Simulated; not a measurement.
## Geometry relaxation, with input and output: C$_{2}$H$_{6}$ClGa (part 3 of 3)

The same run, continued: C$_{2}$H$_{6}$ClGa; RKS PBE0-D4/def2-TZVP. The geometry is a transition state displaced along its imaginary mode. The reaction was set up to form C2–H4 and to break Ga1–C2 and C3–H4 (atoms counted from 1 in the order of the input); sticks are drawn by distance alone.

Geometry of the input (Å):
```
Ga -0.4223  0.5593  -0.9052
C  0.9356  0.5571  0.7472
C  -0.8172  -1.2622  -0.5367
H  -0.2724  -0.6485  0.4339
Cl -1.2869  2.4959  -1.2141
H  0.8626  0.0558  1.7311
H  1.9169  0.3232  0.3540
H  0.8050  1.6079  0.9510
H  0.0319  -1.8967  -0.7791
H  -1.7532  -1.7920  -0.7820
```

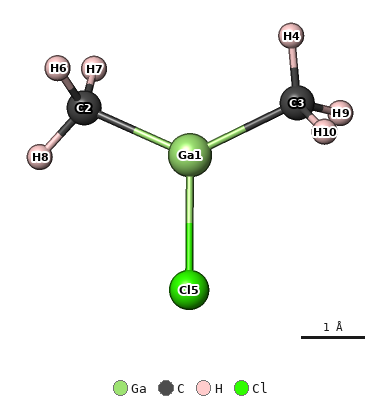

**Figure 1.** The geometry at step 34 of the log (ball-and-stick view, seen at a tilt; atoms are numbered from 1 in the order of the input).

### Trajectory as extended XYZ, continued
```
10
Properties=species:S:1:pos:R:3:forces:R:3 step=25 energy=-67062.24793
Ga   -0.2563    0.3849   -0.2560    0.0139   0.0042  -0.0178
C     1.1926    1.0138    0.8981   -0.0045  -0.0013   0.0078
C    -0.9312   -1.4181   -0.6026    0.0010  -0.0077   0.0026
H    -0.8325   -2.0581    0.2765   -0.0068   0.0057  -0.0151
Cl   -1.2698    1.9482   -1.3732   -0.0012  -0.0050   0.0040
H     0.9556    0.8050    1.9446    0.0025   0.0031  -0.0007
H     2.1219    0.4893    0.6626   -0.0036   0.0001   0.0000
H     1.3461    2.0857    0.7777   -0.0006  -0.0020   0.0009
H    -0.3509   -1.8699   -1.4129   -0.0144   0.0108   0.0109
H    -1.9755   -1.3809   -0.9147    0.0137  -0.0079   0.0072
10
Properties=species:S:1:pos:R:3:forces:R:3 step=26 energy=-67062.24820
Ga   -0.2516    0.3842   -0.2599    0.0019  -0.0031   0.0048
C     1.1909    1.0147    0.9014    0.0030   0.0002  -0.0022
C    -0.9306   -1.4180   -0.6022   -0.0014  -0.0049  -0.0023
H    -0.8123   -2.0658    0.2680    0.0049   0.0011  -0.0018
Cl   -1.2614    1.9435   -1.3843   -0.0021   0.0040  -0.0038
H     0.9479    0.8110    1.9474   -0.0024  -0.0007   0.0000
H     2.1204    0.4874    0.6729   -0.0009   0.0003   0.0023
H     1.3477    2.0856    0.7776   -0.0004   0.0003   0.0000
H    -0.3698   -1.8609   -1.4303   -0.0022  -0.0009   0.0010
H    -1.9814   -1.3818   -0.8905   -0.0003   0.0037   0.0020
10
Properties=species:S:1:pos:R:3:forces:R:3 step=27 energy=-67062.24507 accepted=F
Ga   -0.2399    0.3812   -0.2660    0.0111  -0.0180   0.0175
C     1.1811    1.0189    0.9178    0.0266   0.0050   0.0108
C    -0.9274   -1.4185   -0.6010   -0.0817  -0.2462  -0.1332
H    -0.6991   -2.1095    0.2220   -0.0426   0.1523  -0.2083
Cl   -1.2116    1.9228   -1.4451   -0.0058   0.0176  -0.0079
H     0.9086    0.8472    1.9632    0.0022   0.0003  -0.0310
H     2.1083    0.4710    0.7266   -0.0322   0.0173   0.0101
H     1.3586    2.0843    0.7704   -0.0024  -0.0173   0.0038
H    -0.4645   -1.8095   -1.5241   -0.1460   0.0977   0.2966
H    -2.0140   -1.3880   -0.7635    0.2707  -0.0087   0.0415
10
Properties=species:S:1:pos:R:3:forces:R:3 step=28 energy=-67062.24854
Ga   -0.2458    0.3823   -0.2646   -0.0038   0.0017   0.0106
C     1.1880    1.0159    0.9057    0.0050  -0.0013  -0.0045
C    -0.9294   -1.4188   -0.6027   -0.0038  -0.0102  -0.0084
H    -0.7756   -2.0774    0.2539    0.0019   0.0051  -0.0069
Cl   -1.2466    1.9394   -1.4007    0.0001   0.0005  -0.0042
H     0.9330    0.8214    1.9507   -0.0024  -0.0003  -0.0011
H     2.1174    0.4827    0.6913   -0.0005   0.0010   0.0029
H     1.3506    2.0852    0.7753   -0.0007  -0.0008   0.0001
H    -0.4005   -1.8483   -1.4586   -0.0080   0.0028   0.0069
H    -1.9911   -1.3825   -0.8502    0.0121   0.0015   0.0045
10
Properties=species:S:1:pos:R:3:forces:R:3 step=29 energy=-67062.24773 accepted=F
Ga   -0.2366    0.3797   -0.2697   -0.0014   0.0009  -0.0028
C     1.1819    1.0183    0.9165    0.0078  -0.0033   0.0085
C    -0.9270   -1.4195   -0.6037   -0.0463  -0.1361  -0.0606
H    -0.6945   -2.1041    0.2197   -0.0419   0.0870  -0.1309
Cl   -1.2149    1.9252   -1.4419    0.0061   0.0002   0.0042
H     0.9026    0.8464    1.9599    0.0045   0.0046  -0.0205
H     2.1098    0.4705    0.7316   -0.0197   0.0105   0.0038
H     1.3588    2.0835    0.7697    0.0007  -0.0081   0.0036
H    -0.4688   -1.8151   -1.5216   -0.0918   0.0622   0.1675
H    -2.0114   -1.3851   -0.7603    0.1819  -0.0179   0.0273
10
Properties=species:S:1:pos:R:3:forces:R:3 step=30 energy=-67062.24885
Ga   -0.2424    0.3812   -0.2662   -0.0004  -0.0014   0.0027
C     1.1855    1.0169    0.9101    0.0011  -0.0002  -0.0017
C    -0.9283   -1.4192   -0.6032   -0.0063  -0.0196  -0.0071
H    -0.7423   -2.0885    0.2390   -0.0017   0.0104  -0.0180
Cl   -1.2336    1.9335   -1.4175    0.0014   0.0013  -0.0012
H     0.9203    0.8323    1.9544   -0.0010   0.0007  -0.0020
H     2.1140    0.4773    0.7082   -0.0024   0.0008   0.0016
H     1.3544    2.0844    0.7725    0.0001  -0.0004   0.0006
H    -0.4291   -1.8343   -1.4842   -0.0142   0.0089   0.0193
H    -1.9986   -1.3839   -0.8129    0.0233  -0.0006   0.0058
10
Properties=species:S:1:pos:R:3:forces:R:3 step=31 energy=-67062.24906
Ga   -0.2376    0.3792   -0.2696    0.0003   0.0019   0.0042
C     1.1819    1.0184    0.9149    0.0044  -0.0021   0.0028
C    -0.9270   -1.4205   -0.6037   -0.0134  -0.0467  -0.0251
H    -0.7026   -2.1022    0.2202   -0.0126   0.0314  -0.0469
Cl   -1.2161    1.9290   -1.4353    0.0007  -0.0017  -0.0013
H     0.9042    0.8459    1.9583    0.0014   0.0020  -0.0080
H     2.1094    0.4711    0.7285   -0.0068   0.0041   0.0031
H     1.3584    2.0836    0.7686   -0.0006  -0.0048   0.0009
H    -0.4643   -1.8182   -1.5137   -0.0350   0.0223   0.0596
H    -2.0066   -1.3864   -0.7679    0.0616  -0.0063   0.0108
10
Properties=species:S:1:pos:R:3:forces:R:3 step=32 energy=-67062.24924
Ga   -0.2382    0.3795   -0.2677    0.0096  -0.0042  -0.0129
C     1.1810    1.0187    0.9170   -0.0013   0.0006   0.0062
C    -0.9265   -1.4201   -0.6043   -0.0085  -0.0415  -0.0109
H    -0.6890   -2.1066    0.2113   -0.0124   0.0240  -0.0344
Cl   -1.2117    1.9256   -1.4426    0.0002   0.0012   0.0031
H     0.8996    0.8526    1.9603    0.0024   0.0030  -0.0049
H     2.1069    0.4670    0.7362   -0.0080   0.0020   0.0003
H     1.3620    2.0825    0.7659   -0.0005  -0.0031   0.0015
H    -0.4762   -1.8110   -1.5229   -0.0259   0.0227   0.0444
H    -2.0080   -1.3885   -0.7531    0.0444  -0.0047   0.0074
10
Properties=species:S:1:pos:R:3:forces:R:3 step=33 energy=-67062.24917 accepted=F
Ga   -0.2193    0.3751   -0.2837   -0.0483   0.0019   0.0365
C     1.1752    1.0212    0.9263    0.0384  -0.0109  -0.0054
C    -0.9226   -1.4208   -0.6082    0.0120  -0.1046  -0.0441
H    -0.6125   -2.1289    0.1655   -0.0366   0.0625  -0.0630
Cl   -1.1901    1.9161   -1.4681    0.0138   0.0007  -0.0041
H     0.8604    0.8873    1.9655   -0.0014   0.0034  -0.0324
H     2.0970    0.4493    0.7875   -0.0256   0.0219   0.0088
H     1.3780    2.0779    0.7531    0.0005  -0.0131   0.0073
H    -0.5515   -1.7835   -1.5743   -0.0498   0.0359   0.0895
H    -2.0148   -1.3940   -0.6634    0.0969   0.0024   0.0069
10
Properties=species:S:1:pos:R:3:forces:R:3 step=34 energy=-67062.24965
Ga   -0.2336    0.3765   -0.2721    0.0128   0.0063  -0.0029
C     1.1768    1.0204    0.9204    0.0034  -0.0054   0.0070
C    -0.9241   -1.4226   -0.6058   -0.0028  -0.0126  -0.0043
H    -0.6506   -2.1204    0.1875   -0.0040   0.0124  -0.0070
Cl   -1.1943    1.9264   -1.4527   -0.0059  -0.0073  -0.0023
H     0.8800    0.8724    1.9622    0.0025   0.0024  -0.0016
H     2.0994    0.4573    0.7602   -0.0036   0.0017   0.0024
H     1.3696    2.0801    0.7566   -0.0029  -0.0039  -0.0007
H    -0.5132   -1.7962   -1.5481   -0.0081   0.0096   0.0078
H    -2.0101   -1.3942   -0.7081    0.0085  -0.0033   0.0016
10
Properties=species:S:1:pos:R:3:forces:R:3 step=35 energy=-67062.24988
Ga   -0.2238    0.3753   -0.2773   -0.0168  -0.0042   0.0046
C     1.1755    1.0210    0.9272    0.0084   0.0020   0.0007
C    -0.9214   -1.4213   -0.6088   -0.0043  -0.0374  -0.0150
H    -0.6094   -2.1307    0.1602   -0.0124   0.0162  -0.0264
Cl   -1.1899    1.9117   -1.4713    0.0094   0.0060   0.0029
H     0.8600    0.8938    1.9666    0.0000   0.0026  -0.0153
H     2.0945    0.4452    0.7913   -0.0117   0.0080   0.0014
H     1.3818    2.0760    0.7492    0.0029  -0.0053   0.0045
H    -0.5551   -1.7760   -1.5773   -0.0190   0.0125   0.0390
H    -2.0123   -1.3950   -0.6596    0.0436  -0.0004   0.0036
10
Properties=species:S:1:pos:R:3:forces:R:3 step=36 energy=-67062.25004
Ga   -0.2249    0.3743   -0.2768   -0.0029   0.0016   0.0009
C     1.1737    1.0216    0.9275    0.0073  -0.0027   0.0049
C    -0.9208   -1.4229   -0.6090   -0.0058  -0.0310  -0.0149
H    -0.5996   -2.1353    0.1534   -0.0126   0.0191  -0.0240
Cl   -1.1827    1.9150   -1.4720    0.0021  -0.0002   0.0006
H     0.8550    0.9005    1.9665    0.0019   0.0030  -0.0108
H     2.0910    0.4421    0.7968   -0.0095   0.0064   0.0022
H     1.3842    2.0751    0.7453   -0.0001  -0.0057   0.0024
H    -0.5640   -1.7721   -1.5829   -0.0174   0.0129   0.0358
H    -2.0121   -1.3986   -0.6485    0.0371  -0.0034   0.0029
10
Properties=species:S:1:pos:R:3:forces:R:3 step=37 energy=-67062.24919 accepted=F
Ga   -0.2195    0.3718   -0.2822   -0.0187   0.0064   0.0258
C     1.1716    1.0221    0.9295   -0.0095  -0.0072  -0.0325
C    -0.9191   -1.4248   -0.6110    0.0642   0.1234   0.0409
H    -0.5785   -2.1396    0.1335    0.0426  -0.0839   0.0943
Cl   -1.1772    1.9145   -1.4746    0.0021  -0.0012  -0.0066
H     0.8412    0.9161    1.9652   -0.0158  -0.0031   0.0281
H     2.0844    0.4345    0.8157    0.0292  -0.0166  -0.0005
H     1.3924    2.0709    0.7378    0.0030   0.0221  -0.0043
H    -0.5894   -1.7623   -1.5917    0.0479  -0.0508  -0.1489
H    -2.0059   -1.4034   -0.6220   -0.1451   0.0109   0.0038
10
Properties=species:S:1:pos:R:3:forces:R:3 step=38 energy=-67062.25019
Ga   -0.2244    0.3738   -0.2769    0.0022  -0.0004  -0.0027
C     1.1728    1.0219    0.9286   -0.0009  -0.0009  -0.0004
C    -0.9198   -1.4235   -0.6099    0.0041   0.0023   0.0009
H    -0.5890   -2.1385    0.1444   -0.0007  -0.0023   0.0007
Cl   -1.1793    1.9139   -1.4750    0.0005   0.0001   0.0008
H     0.8493    0.9081    1.9667   -0.0005   0.0017   0.0004
H     2.0881    0.4382    0.8052   -0.0013  -0.0003   0.0002
H     1.3881    2.0734    0.7417    0.0003   0.0004   0.0005
H    -0.5754   -1.7666   -1.5889   -0.0013   0.0009  -0.0021
H    -2.0105   -1.4010   -0.6357   -0.0023  -0.0015   0.0017
10
Properties=species:S:1:pos:R:3:forces:R:3 step=39 energy=-67062.25038
Ga   -0.2188    0.3714   -0.2815   -0.0066   0.0040   0.0112
C     1.1699    1.0230    0.9321    0.0076  -0.0053  -0.0001
C    -0.9174   -1.4251   -0.6120    0.0035  -0.0026  -0.0126
H    -0.5563   -2.1488    0.1202   -0.0060   0.0057  -0.0086
Cl   -1.1690    1.9117   -1.4832    0.0004  -0.0018  -0.0028
H     0.8312    0.9285    1.9676    0.0005   0.0019  -0.0080
H     2.0805    0.4279    0.8296   -0.0047   0.0050   0.0033
H     1.3983    2.0696    0.7325   -0.0006  -0.0043   0.0015
H    -0.6095   -1.7522   -1.6089   -0.0077   0.0003   0.0139
H    -2.0090   -1.4063   -0.5965    0.0135  -0.0029   0.0023
10
Properties=species:S:1:pos:R:3:forces:R:3 step=40 energy=-67062.24978 accepted=F
Ga   -0.2125    0.3686   -0.2847   -0.0012   0.0012   0.0066
C     1.1651    1.0247    0.9392    0.0271  -0.0067   0.0307
C    -0.9124   -1.4273   -0.6167   -0.0401  -0.0748  -0.0543
H    -0.4956   -2.1673    0.0727   -0.0536   0.0666  -0.0794
Cl   -1.1529    1.9049   -1.4993   -0.0001  -0.0002  -0.0008
H     0.7987    0.9711    1.9698    0.0203   0.0065  -0.0529
H     2.0646    0.4054    0.8774   -0.0429   0.0335   0.0065
H     1.4211    2.0603    0.7127   -0.0051  -0.0347   0.0122
H    -0.6719   -1.7228   -1.6455   -0.0371   0.0249   0.1405
H    -2.0043   -1.4179   -0.5251    0.1327  -0.0162  -0.0093
10
Properties=species:S:1:pos:R:3:forces:R:3 step=41 energy=-67062.24386 accepted=F
Ga   -0.2439    0.3794   -0.2519    0.1624  -0.0714  -0.2205
C     1.1725    1.0204    0.9336   -0.1246   0.0709   0.0363
C    -0.9137   -1.4221   -0.6170   -0.0781   0.0547   0.1699
H    -0.5482   -2.1490    0.1061    0.0448  -0.0538   0.0496
Cl   -1.1625    1.9039   -1.4986   -0.0206   0.0114   0.0477
H     0.8343    0.9396    1.9681    0.0186   0.0051   0.0934
H     2.0784    0.4217    0.8360    0.0201  -0.0610  -0.0376
H     1.4036    2.0639    0.7262    0.0114   0.0262  -0.0107
H    -0.6179   -1.7433   -1.6146    0.0644   0.0299  -0.1138
H    -2.0026   -1.4147   -0.5877   -0.0985  -0.0120  -0.0143
10
Properties=species:S:1:pos:R:3:forces:R:3 step=42 energy=-67062.25047
Ga   -0.2190    0.3715   -0.2804    0.0000   0.0005   0.0003
C     1.1696    1.0230    0.9331   -0.0004   0.0003   0.0001
C    -0.9163   -1.4250   -0.6132    0.0000  -0.0001   0.0005
H    -0.5485   -2.1512    0.1126    0.0014  -0.0005  -0.0010
Cl   -1.1683    1.9104   -1.4846    0.0000  -0.0002  -0.0002
H     0.8266    0.9370    1.9676   -0.0004   0.0007   0.0000
H     2.0777    0.4234    0.8379   -0.0003  -0.0005   0.0007
H     1.4032    2.0673    0.7283    0.0008  -0.0004  -0.0004
H    -0.6177   -1.7479   -1.6138   -0.0010   0.0000  -0.0004
H    -2.0074   -1.4087   -0.5873    0.0000   0.0001   0.0004
```

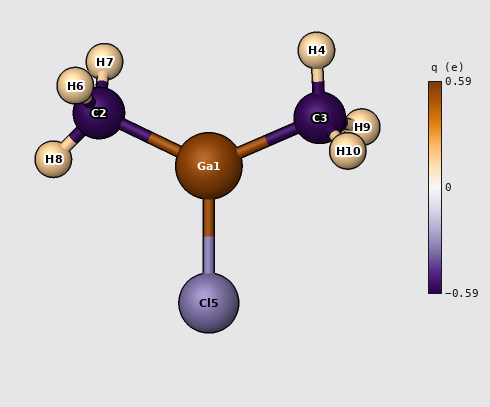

**Figure 2.** Mulliken charges, as the colour of each atom (ball-and-stick view, seen at a tilt; atoms are numbered from 1 in the order of the input). By element: Ga +0.55, C −0.56, H +0.15 to +0.16 and Cl −0.34 e.

Run time: a run of the PBE0-D4/def2-TZVP calculation behind this (10 atoms in its input) took 2 min of wall time on 4 threads of Arm Neoverse V2. Launch command: `dft run in.yaml --threads 4 --pin off --events-out ev --progress --plain --max-ram 9574MiB`. The host was shared, and the program was a development build.
